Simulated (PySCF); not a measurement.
## C3H5As: geometry relaxation

System: C3H5As, SMILES C#CC[AsH2].
Method: PBE0-D3(BJ)/def2-SVP geometry optimisation, gas phase (PySCF 2.14.0).

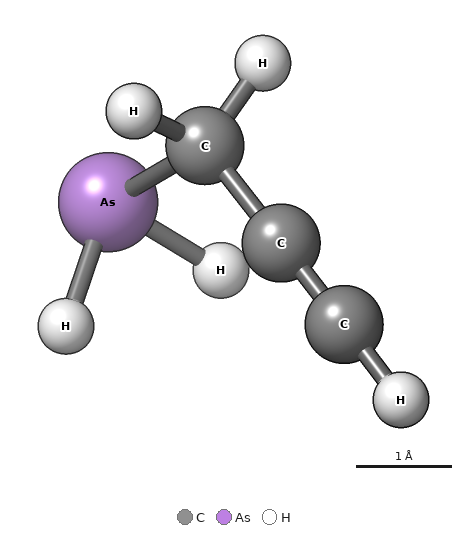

Fig. 1: The input geometry (ball-and-stick view, seen at a tilt).

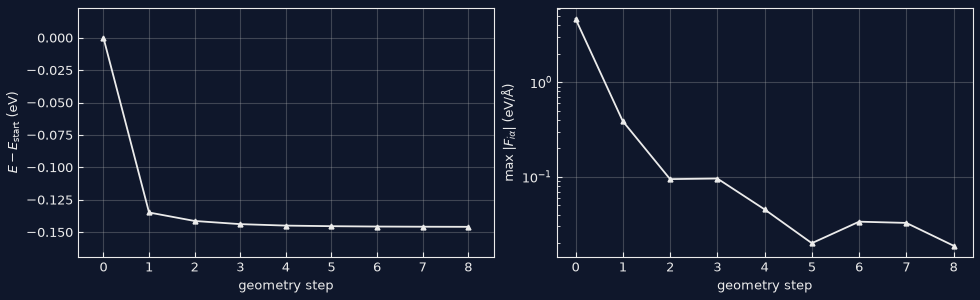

Fig. 2: Progress of the relaxation, step by step (steps are counted from 0).

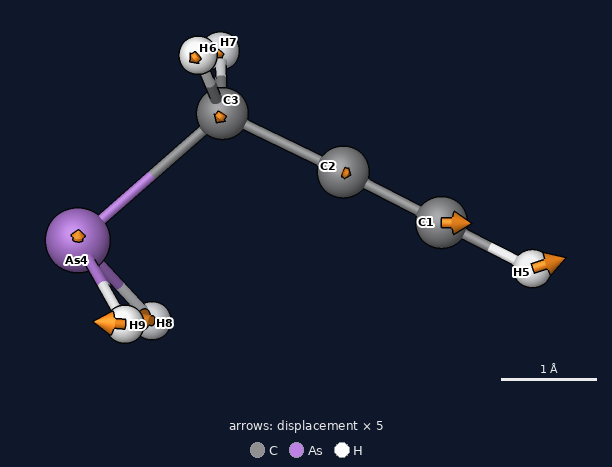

Fig. 3: The starting structure with the displacements as orange arrows, magnified 5 times (ball-and-stick view, seen at a tilt). The two geometries are laid on each other by the best rigid fit. After 8 geometry steps the energy has fallen by 0.146 eV. The largest force component goes from 4.7 to 0.019 eV/Å. The atom that moves furthest after the best rigid fit is H5 (0.078 Å). By element the largest moves are H 0.078 Å, C 0.068 Å, As 0.027 Å. Distances before and after: C1–C2 1.169 → 1.212 Å, C3–As4 2.040 → 1.997 Å, C2–C3 1.423 → 1.445 Å, As4–H8 1.505 → 1.524 Å. Among the angles that change: H8–As4–H9 89.4° → 92.1°, C3–As4–H9 92.4° → 94.7°. (Atoms are counted from 1 in the order of the input.)

The input that produced these results follows, with the program's output.

## The input
```
{"job": {"xc": "PBE0", "basis": "def2-SVP", "d3": "d3bj", "grid": 1, "maxiter": 30, "shake": 0.01, "kind": "geom"}, "charge": 0, "multiplicity": 1}
C     -1.813280    -0.160770    -0.715320
C     -0.846590    -0.402080    -0.104250
C      0.351520    -0.674120     0.612970
As     1.779370     0.765300     0.385880
H     -2.716690     0.065380    -1.261920
H      0.155430    -0.762680     1.690070
H      0.818000    -1.619280     0.280880
H      1.560610     0.878730    -1.098530
H      0.769460     1.892370     0.603740
```

The first line tells a small driver script what to run in PySCF; the rest is the geometry in Å.

Command:
```bash
OMP_NUM_THREADS=1 python <driver script> task.json out
```

## Output
```
step   0  E = -2352.33849730  max force = 0.091223
step   1  E = -2352.34345232  max force = 0.007537
step   2  E = -2352.34369268  max force = 0.001842
step   3  E = -2352.34378236  max force = 0.001869
step   4  E = -2352.34382375  max force = 0.000880
step   5  E = -2352.34384065  max force = 0.000387
step   6  E = -2352.34385070  max force = 0.000653
step   7  E = -2352.34385563  max force = 0.000635
step   8  E = -2352.34385880  max force = 0.000363
optimisation converged
```

## Trajectory as extended XYZ (Å, eV, eV/Å), 9 frames, from step=0 to step=8
```
9
Properties=species:S:1:pos:R:3:forces:R:3 step=0 energy=-64010.39090
C    -1.8133   -0.1608   -0.7153   -4.6909   1.1631  -2.8651
C    -0.8466   -0.4021   -0.1042    3.7367  -0.9508   2.2632
C     0.3515   -0.6741    0.6130    1.0582   0.0572   0.2015
As    1.7794    0.7653    0.3859   -0.5270  -0.2481   0.4074
H    -2.7167    0.0654   -1.2619    0.2313  -0.0652   0.1153
H     0.1554   -0.7627    1.6901    0.0814   0.0042   0.1138
H     0.8180   -1.6193    0.2809   -0.0511   0.0940   0.0642
H     1.5606    0.8787   -1.0985    0.0404  -0.0610  -0.4101
H     0.7695    1.8924    0.6037    0.1210   0.0066   0.1099
9
Properties=species:S:1:pos:R:3:forces:R:3 step=1 energy=-64010.52573
C    -1.9348    0.0084   -0.7018    0.3876   0.0312   0.1986
C    -0.9323   -0.2393   -0.0613   -0.2639  -0.0053  -0.1667
C     0.2537   -0.5968    0.6822   -0.0179   0.0424   0.0799
As    1.9230    0.4178    0.2582   -0.0750   0.0154  -0.1418
H    -2.8051    0.2582   -1.2749   -0.0954   0.0066  -0.0386
H     0.0954   -0.4726    1.7683    0.0110   0.0052  -0.0865
H     0.4885   -1.6578    0.5190    0.0628  -0.0996   0.0005
H     1.6845    0.4805   -1.2538    0.0054  -0.0591   0.1371
H     1.2831    1.7838    0.4565   -0.0145   0.0632   0.0174
9
Properties=species:S:1:pos:R:3:forces:R:3 step=2 energy=-64010.53227
C    -1.9169    0.0208   -0.7025    0.0446   0.0947  -0.0061
C    -0.9232   -0.2482   -0.0619   -0.0494  -0.0888  -0.0183
C     0.2597   -0.6083    0.6849   -0.0106  -0.0163   0.0430
As    1.9073    0.4304    0.2571    0.0060   0.0623  -0.0138
H    -2.7869    0.2864   -1.2741    0.0046  -0.0226   0.0183
H     0.0987   -0.4785    1.7673   -0.0114  -0.0154   0.0005
H     0.5111   -1.6697    0.5260    0.0037   0.0176  -0.0023
H     1.6597    0.4561   -1.2460    0.0110  -0.0139  -0.0140
H     1.2464    1.7932    0.4417    0.0016  -0.0176  -0.0073
9
Properties=species:S:1:pos:R:3:forces:R:3 step=3 energy=-64010.53471
C    -1.9039    0.0318   -0.7013   -0.0656   0.0901  -0.0587
C    -0.9183   -0.2595   -0.0600    0.0407  -0.0961   0.0422
C     0.2628   -0.6181    0.6903    0.0129   0.0090  -0.0019
As    1.8961    0.4454    0.2565    0.0165   0.0209   0.0439
H    -2.7719    0.3104   -1.2699    0.0107  -0.0241   0.0134
H     0.0961   -0.4900    1.7713    0.0019  -0.0095   0.0220
H     0.5282   -1.6763    0.5315   -0.0131   0.0292  -0.0124
H     1.6569    0.4409   -1.2468   -0.0014  -0.0042  -0.0326
H     1.2098    1.7977    0.4209   -0.0026  -0.0154  -0.0158
9
Properties=species:S:1:pos:R:3:forces:R:3 step=4 energy=-64010.53584
C    -1.8957    0.0411   -0.6998   -0.0426   0.0422  -0.0289
C    -0.9154   -0.2682   -0.0583    0.0290  -0.0453   0.0351
C     0.2656   -0.6233    0.6940    0.0089   0.0244  -0.0118
As    1.8887    0.4582    0.2606    0.0070  -0.0028   0.0336
H    -2.7633    0.3255   -1.2655    0.0017  -0.0160   0.0004
H     0.0954   -0.5005    1.7753    0.0064  -0.0085   0.0113
H     0.5414   -1.6775    0.5310   -0.0110   0.0067  -0.0120
H     1.6605    0.4269   -1.2452    0.0025   0.0003  -0.0130
H     1.1787    1.8001    0.4004   -0.0019  -0.0011  -0.0147
9
Properties=species:S:1:pos:R:3:forces:R:3 step=5 energy=-64010.53630
C    -1.8950    0.0453   -0.6975   -0.0061   0.0008   0.0014
C    -0.9160   -0.2717   -0.0568    0.0027   0.0044   0.0103
C     0.2665   -0.6239    0.6948    0.0043   0.0199  -0.0130
As    1.8861    0.4661    0.2669   -0.0067  -0.0085   0.0191
H    -2.7641    0.3274   -1.2616   -0.0014  -0.0068  -0.0040
H     0.0947   -0.5080    1.7769    0.0077  -0.0056   0.0026
H     0.5466   -1.6758    0.5261   -0.0022  -0.0037  -0.0077
H     1.6726    0.4193   -1.2414    0.0028  -0.0027  -0.0003
H     1.1645    1.8036    0.3852   -0.0012   0.0022  -0.0083
9
Properties=species:S:1:pos:R:3:forces:R:3 step=6 energy=-64010.53657
C    -1.8972    0.0472   -0.6949    0.0147  -0.0265   0.0162
C    -0.9175   -0.2716   -0.0557   -0.0100   0.0336  -0.0065
C     0.2667   -0.6221    0.6940   -0.0041   0.0014  -0.0043
As    1.8848    0.4723    0.2748   -0.0081  -0.0017   0.0006
H    -2.7689    0.3230   -1.2581   -0.0021   0.0030  -0.0046
H     0.0946   -0.5142    1.7770    0.0043  -0.0037  -0.0028
H     0.5498   -1.6721    0.5187    0.0021  -0.0065  -0.0027
H     1.6877    0.4124   -1.2358    0.0034  -0.0041   0.0064
H     1.1559    1.8073    0.3725   -0.0002   0.0045  -0.0025
9
Properties=species:S:1:pos:R:3:forces:R:3 step=7 energy=-64010.53671
C    -1.9000    0.0464   -0.6930    0.0107  -0.0289   0.0116
C    -0.9188   -0.2698   -0.0549   -0.0058   0.0326  -0.0085
C     0.2666   -0.6201    0.6929   -0.0055  -0.0085   0.0025
As    1.8842    0.4764    0.2804   -0.0047   0.0040  -0.0046
H    -2.7734    0.3173   -1.2560    0.0000   0.0072  -0.0020
H     0.0945   -0.5182    1.7765    0.0013  -0.0015  -0.0027
H     0.5511   -1.6691    0.5129    0.0028  -0.0026  -0.0011
H     1.6991    0.4083   -1.2313    0.0018  -0.0037   0.0049
H     1.1527    1.8110    0.3650   -0.0005   0.0013  -0.0001
9
Properties=species:S:1:pos:R:3:forces:R:3 step=8 energy=-64010.53679
C    -1.9019    0.0443   -0.6918   -0.0009  -0.0187   0.0013
C    -0.9191   -0.2680   -0.0544    0.0021   0.0175  -0.0036
C     0.2667   -0.6187    0.6924   -0.0035  -0.0113   0.0063
As    1.8833    0.4803    0.2843    0.0005   0.0063  -0.0036
H    -2.7760    0.3130   -1.2549    0.0021   0.0069   0.0005
H     0.0945   -0.5210    1.7763   -0.0008  -0.0001  -0.0011
H     0.5528   -1.6668    0.5089    0.0008   0.0011  -0.0006
H     1.7065    0.4051   -1.2279    0.0003  -0.0017   0.0009
H     1.1490    1.8139    0.3597   -0.0007  -0.0001   0.0000
```

## Key numbers

| quantity | value |
| --- | --- |
| outcome | converged |
| total energy | −2352.343859 hartree |
| dipole moment | 0.23 D |
| point group | Cs |
| hardware | 1 CPU thread, shared host |
| wall time | 29 s |
| peak memory | 0.41 GiB |

Hardware: one thread of Intel Xeon Platinum 8488C. The machine was shared with other jobs.
